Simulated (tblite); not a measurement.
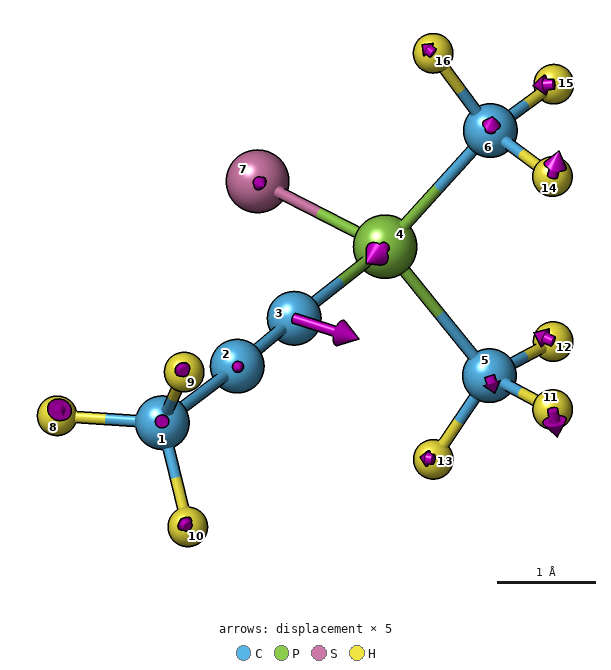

This is a relaxation of C₅H₉PS. The starting structure is drawn; purple arrows show the displacements, 5 times their true length. The two geometries are superimposed by the best rigid fit.

The picture is a ball-and-stick view, seen from a free direction.

The calculation used tblite 0.8.0, GFN2-xTB geometry optimisation, gas phase. 

> What did the optimiser do to the structure, and how much energy did it gain?

After 40 geometry steps the energy has fallen by 0.211 eV. The atom that moves furthest after the best rigid fit is C3 (0.16 Å). Largest moves by element: C 0.16 Å, P 0.08 Å, H 0.07 Å, S 0.03 Å. Some distances before and after: C3–P4 1.829 → 1.764 Å, P4–C5 1.785 → 1.836 Å, C1–C2 1.471 → 1.441 Å, C1–H10 1.103 → 1.090 Å. Bond angles that change, for instance: C2–C3–P4 178.6° → 169.1°, C3–P4–S7 107.3° → 114.6°, P4–C5–H13 111.7° → 108.1°.
